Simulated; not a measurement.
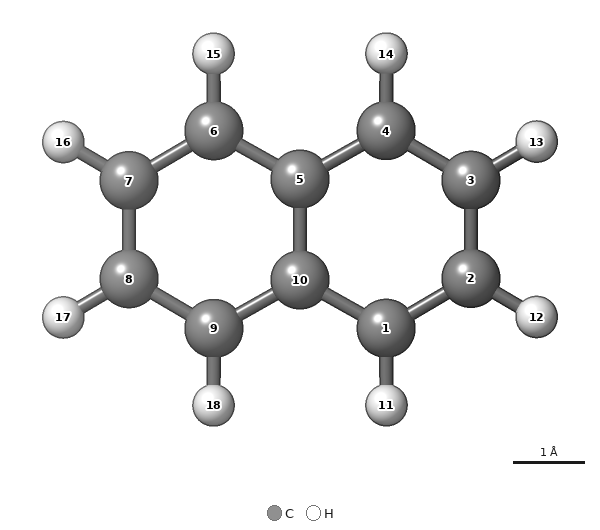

**Figure 1.** The input geometry (ball-and-stick view, seen at a tilt; atoms are numbered from 1 in the order of the input).

Geometry relaxation, with input and output: C$_{10}$H$_{8}$ (charge +1)

- system: C$_{10}$H$_{8}$, charge +1, multiplicity 2, SMILES [CH]1[CH+]C=Cc2ccccc21
- method: UKS PBE0-D4/def2-SVP

Figures and captions count atoms from 1; the log counts them from 0 in places.

The program's output:
```
The last accepted step is kept in [file] (removed where the run ends without a failure and the disk answers)
Engine: dft, x86_64-unknown-linux-gnu
Functional definition: PBE0
  parameter a = 0.25
  parameter kappa = 0.804
  parameter beta = 0.06672455060314922
  exchange = (1 - a)*pbe_x(kappa = kappa, mu = beta*pi^2/3) + a*exact_x
  correlation = pbe_c(beta = beta)
2123 factors; integrals over basis functions are off by at most 4.1e-4 eV
mean field evaluation 1: about -10462.1802 eV, gradient 4.3e1 eV
mean field evaluation 2: about -10463.0388 eV, gradient 4.3e1 eV
mean field evaluation 4: about -10472.6776 eV, gradient 2.9e0 eV
mean field evaluation 8: about -10472.7939 eV, gradient 8.0e-2 eV
mean field evaluation 16: about -10472.7940 eV, gradient 6.4e-5 eV
mean field -10472.79400907 eV, -384.8680811185 hartree, gradient 6.4e-5 eV, S^2 0.766930; 2 other end points of the search recorded, 0 dependent functions left out
the calculation of the forces begins
reference -10472.79404086 eV, -384.8680822868 hartree; 34, 33 occupied and 146, 147 virtual orbitals, 2123 factors
relax step   1: F+E_penalty+E_count = -10473.26059151 eV  Δ(F+E_penalty+E_count) = +0.000e0 eV  max|allowed force component| = 3.142e-1 eV/Å  Δτ_max = 0.0000 Å  (51 SCF iters, accepted)
these checks for a lower state are left out or cut short: starts, cluster_reference, orbital_swaps, neighbouring_geometries, increment
2123 factors; integrals over basis functions are off by at most 4.1e-4 eV
mean field -10472.82075839 eV, -384.8690641381 hartree, gradient 1.5e-5 eV, S^2 0.767327; 0 other end points of the search recorded, 0 dependent functions left out
the calculation of the forces begins
reference -10472.82079022 eV, -384.8690653077 hartree; 34, 33 occupied and 146, 147 virtual orbitals, 2123 factors
relax step   2: F+E_penalty+E_count = -10473.28546611 eV  Δ(F+E_penalty+E_count) = -2.487e-2 eV  max|allowed force component| = 7.591e-2 eV/Å  Δτ_max = 0.0167 Å  (40 SCF iters, accepted)
these checks for a lower state are left out or cut short: starts, cluster_reference, orbital_swaps, neighbouring_geometries, increment
2123 factors; integrals over basis functions are off by at most 4.1e-4 eV
mean field evaluation 32: about -10472.8227 eV, gradient 2.7e-1 eV
mean field -10472.82299634 eV, -384.8691463812 hartree, gradient 1.5e-5 eV, S^2 0.767465; 0 other end points of the search recorded, 0 dependent functions left out
the calculation of the forces begins
reference -10472.82302818 eV, -384.8691475512 hartree; 34, 33 occupied and 146, 147 virtual orbitals, 2123 factors
relax step   3: F+E_penalty+E_count = -10473.28708239 eV  Δ(F+E_penalty+E_count) = -1.616e-3 eV  max|allowed force component| = 2.000e-3 eV/Å  Δτ_max = 0.0053 Å  (34 SCF iters, accepted)
```

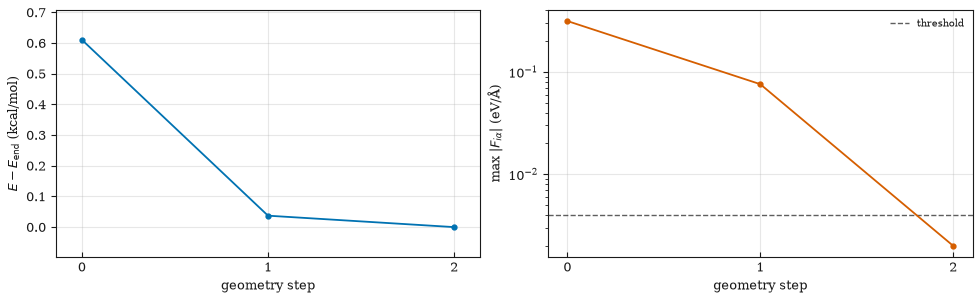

**Figure 2.** Progress of the relaxation, step by step (the first geometry is step 0 here and step 1 in the log).

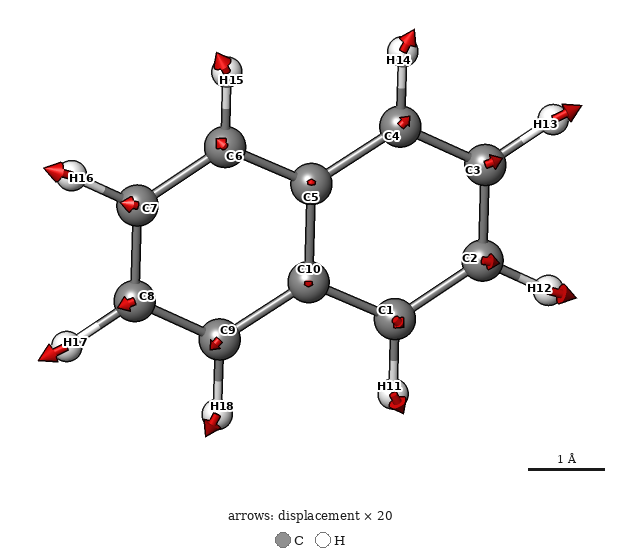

**Figure 3.** The starting structure with the displacements as red arrows, magnified 20 times (ball-and-stick view, seen at a tilt). The two geometries are laid on each other by the best rigid fit. Over 2 geometry steps the energy falls by 0.61 kcal/mol. The largest force component goes from 0.31 to 0.002 eV/Å. The largest moves after the best rigid fit, 0.022 Å, are those of H12, H13, H16 and H17. By element the largest moves are H 0.022 Å, C 0.013 Å. Among the contacts that change: C1–H11 1.085 → 1.093 Å, C5–C10 1.421 → 1.429 Å, C1–C10 1.404 → 1.411 Å, C2–C3 1.383 → 1.390 Å. (Atoms are counted from 1 in the order of the input.)

```
2123 factors; integrals over basis functions are off by at most 4.1e-4 eV
mean field -10472.82299634 eV, -384.8691463812 hartree, gradient 1.5e-5 eV, S^2 0.767465; 3 other end points of the search recorded, 0 dependent functions left out
the calculation of the forces begins
reference -10472.82302818 eV, -384.8691475512 hartree; 34, 33 occupied and 146, 147 virtual orbitals, 2123 factors
Total energy: -10473.28711423 eV, -384.8862023990 hartree
Atom 0 at     1.077054    -1.520551    -0.097630 Å, force    -0.001325    -0.000442     0.000293 eV/Å
Atom 1 at     2.359060    -0.952289    -0.030393 Å, force     0.000034     0.001473     0.000001 eV/Å
Atom 2 at     2.507139     0.425469     0.078556 Å, force    -0.000283    -0.001446     0.000009 eV/Å
Atom 3 at     1.375372     1.255049     0.121904 Å, force    -0.001193     0.000716    -0.000327 eV/Å
Atom 4 at     0.076115     0.708235     0.056015 Å, force     0.000215     0.002000     0.000113 eV/Å
Atom 5 at    -1.077064     1.520555     0.097605 Å, force     0.001316     0.000406     0.000166 eV/Å
Atom 6 at    -2.359070     0.952292     0.030388 Å, force    -0.000034    -0.001480     0.000081 eV/Å
Atom 7 at    -2.507149    -0.425467    -0.078550 Å, force     0.000284     0.001452    -0.000070 eV/Å
Atom 8 at    -1.375382    -1.255049    -0.121874 Å, force     0.001202    -0.000675    -0.000182 eV/Å
Atom 9 at    -0.076125    -0.708233    -0.056013 Å, force    -0.000216    -0.002000    -0.000097 eV/Å
Atom 10 at     0.966786    -2.604913    -0.183227 Å, force     0.000760    -0.000925    -0.000178 eV/Å
Atom 11 at     3.238994    -1.598280    -0.064141 Å, force     0.000919    -0.000551    -0.000062 eV/Å
Atom 12 at     3.504096     0.868265     0.130883 Å, force     0.001014     0.000342     0.000074 eV/Å
Atom 13 at     1.498051     2.338067     0.207625 Å, force     0.000936     0.000740     0.000196 eV/Å
Atom 14 at    -0.966796     2.604913     0.183250 Å, force    -0.000758     0.000934     0.000045 eV/Å
Atom 15 at    -3.239005     1.598279     0.064182 Å, force    -0.000916     0.000563    -0.000096 eV/Å
Atom 16 at    -3.504105    -0.868259    -0.130924 Å, force    -0.001017    -0.000354     0.000079 eV/Å
Atom 17 at    -1.498061    -2.338063    -0.207647 Å, force    -0.000939    -0.000752    -0.000046 eV/Å
Dipole moment:    -0.000000     0.000000    -0.000000 e Å
```

Trajectory as extended XYZ (Å, eV, eV/Å), 3 frames, from step=1 to step=3:
```
18
Properties=species:S:1:pos:R:3:forces:R:3 step=1 energy=-10473.26059
C     1.0710   -1.5126   -0.0971    0.0209  -0.0367  -0.0022
C     2.3469   -0.9473   -0.0302    0.0129  -0.0572  -0.0043
C     2.4941    0.4232    0.0781    0.0247   0.0532   0.0046
C     1.3678    1.2486    0.1213    0.0282   0.0314   0.0027
C     0.0757    0.7041    0.0557    0.0041   0.0383   0.0030
C    -1.0710    1.5126    0.0971   -0.0209   0.0367   0.0026
C    -2.3469    0.9473    0.0302   -0.0129   0.0572   0.0042
C    -2.4942   -0.4232   -0.0782   -0.0247  -0.0532  -0.0046
C    -1.3678   -1.2486   -0.1212   -0.0282  -0.0314  -0.0031
C    -0.0757   -0.7041   -0.0557   -0.0041  -0.0383  -0.0029
H     0.9605   -2.5883   -0.1821   -0.0260  -0.3142  -0.0248
H     3.2195   -1.5880   -0.0637    0.2691  -0.1972  -0.0103
H     3.4829    0.8624    0.1300    0.3048   0.1350   0.0160
H     1.4884    2.3232    0.2063    0.0413   0.3125   0.0249
H    -0.9605    2.5883    0.1821    0.0260   0.3142   0.0247
H    -3.2195    1.5880    0.0638   -0.2691   0.1972   0.0102
H    -3.4829   -0.8624   -0.1301   -0.3048  -0.1351  -0.0159
H    -1.4884   -2.3232   -0.2063   -0.0413  -0.3125  -0.0249
18
Properties=species:S:1:pos:R:3:forces:R:3 step=2 energy=-10473.28547
C     1.0755   -1.5185   -0.0975    0.0057  -0.0127  -0.0011
C     2.3561   -0.9511   -0.0304    0.0034  -0.0125  -0.0008
C     2.5040    0.4249    0.0785    0.0060   0.0115   0.0009
C     1.3734    1.2533    0.1217    0.0082   0.0112   0.0012
C     0.0760    0.7071    0.0559    0.0018   0.0167   0.0014
C    -1.0755    1.5185    0.0975   -0.0057   0.0127   0.0008
C    -2.3561    0.9511    0.0304   -0.0034   0.0125   0.0008
C    -2.5040   -0.4249   -0.0785   -0.0060  -0.0115  -0.0009
C    -1.3735   -1.2533   -0.1217   -0.0082  -0.0112  -0.0009
C    -0.0760   -0.7071   -0.0559   -0.0018  -0.0167  -0.0014
H     0.9650   -2.6007   -0.1830   -0.0047  -0.0759  -0.0059
H     3.2343   -1.5958   -0.0641    0.0641  -0.0471  -0.0024
H     3.4990    0.8669    0.1307    0.0726   0.0323   0.0038
H     1.4954    2.3343    0.2073    0.0116   0.0752   0.0059
H    -0.9650    2.6007    0.1830    0.0047   0.0759   0.0059
H    -3.2343    1.5959    0.0640   -0.0641   0.0471   0.0025
H    -3.4990   -0.8669   -0.1307   -0.0726  -0.0322  -0.0039
H    -1.4954   -2.3343   -0.2073   -0.0116  -0.0752  -0.0060
18
Properties=species:S:1:pos:R:3:forces:R:3 step=3 energy=-10473.28708
C     1.0771   -1.5206   -0.0976   -0.0013  -0.0004   0.0003
C     2.3591   -0.9523   -0.0304    0.0000   0.0015   0.0000
C     2.5071    0.4255    0.0786   -0.0003  -0.0014   0.0000
C     1.3754    1.2550    0.1219   -0.0012   0.0007  -0.0003
C     0.0761    0.7082    0.0560    0.0002   0.0020   0.0001
C    -1.0771    1.5206    0.0976    0.0013   0.0004   0.0002
C    -2.3591    0.9523    0.0304    0.0000  -0.0015   0.0001
C    -2.5071   -0.4255   -0.0785    0.0003   0.0015  -0.0001
C    -1.3754   -1.2550   -0.1219    0.0012  -0.0007  -0.0002
C    -0.0761   -0.7082   -0.0560   -0.0002  -0.0020  -0.0001
H     0.9668   -2.6049   -0.1832    0.0008  -0.0009  -0.0002
H     3.2390   -1.5983   -0.0641    0.0009  -0.0006  -0.0001
H     3.5041    0.8683    0.1309    0.0010   0.0003   0.0001
H     1.4981    2.3381    0.2076    0.0009   0.0007   0.0002
H    -0.9668    2.6049    0.1832   -0.0008   0.0009   0.0000
H    -3.2390    1.5983    0.0642   -0.0009   0.0006  -0.0001
H    -3.5041   -0.8683   -0.1309   -0.0010  -0.0004   0.0001
H    -1.4981   -2.3381   -0.2076   -0.0009  -0.0008   0.0000
```

The run was set up as follows.

Input file:
```yaml
crystal:
  periodic: [false, false, false]
  atoms:
    - { symbol: C, position_ang: [1.07100083, -1.5125959, -0.09711358] }
    - { symbol: C, position_ang: [2.3468539, -0.94726095, -0.03022078] }
    - { symbol: C, position_ang: [2.49414605, 0.42316881, 0.07813433] }
    - { symbol: C, position_ang: [1.36776739, 1.24857245, 0.12125372] }
    - { symbol: C, position_ang: [0.07567539, 0.70414515, 0.05569084] }
    - { symbol: C, position_ang: [-1.07101074, 1.51259849, 0.09711014] }
    - { symbol: C, position_ang: [-2.34686431, 0.94726146, 0.03024425] }
    - { symbol: C, position_ang: [-2.49415561, -0.42316473, -0.07815687] }
    - { symbol: C, position_ang: [-1.36777758, -1.248571, -0.12124341] }
    - { symbol: C, position_ang: [-0.0756855, -0.70414324, -0.05568585] }
    - { symbol: H, position_ang: [0.96048406, -2.588311, -0.18206655] }
    - { symbol: H, position_ang: [3.2194933, -1.58800667, -0.06368944] }
    - { symbol: H, position_ang: [3.48286054, 0.86240186, 0.13002588] }
    - { symbol: H, position_ang: [1.48836675, 2.32319604, 0.2063058] }
    - { symbol: H, position_ang: [-0.96049405, 2.58831295, 0.1820714] }
    - { symbol: H, position_ang: [-3.21950498, 1.58800203, 0.063778] }
    - { symbol: H, position_ang: [-3.48286883, -0.86239221, -0.13011868] }
    - { symbol: H, position_ang: [-1.48837661, -2.32319355, -0.20630923] }
magnetization:
  spin_polarized: true
  initial_magnetization: 1
total_charge: 1
basis:
  gaussian: { orbitals: def2-SVP }
hamiltonian:
  xc: pbe0
  dispersion: d4
relax:
  f_tol: 0.004
  max_steps: 80
```

Launched with:
```bash
dft run input.yaml --threads 8 --pin off --max-ram 22528MiB --backend cpu --events-out ev --progress --plain --runs-dir out
```

Summary:

| quantity | value |
| --- | --- |
| outcome | converged |
| total energy | −10473.2871 eV |
| mean-field energy | −10472.8230 eV |
| ⟨S²⟩ | 0.767 |
| SCF solution under orbital rotations | stable |
| largest force (length of the vector) at the end | 0.002 eV/Å |
| hardware | 8 threads of AMD EPYC (Zen 3), 189 GiB of memory available, shared host |
| wall time | 96 s (CPU time 6.2 min) |
| peak memory | 0.93 GiB |
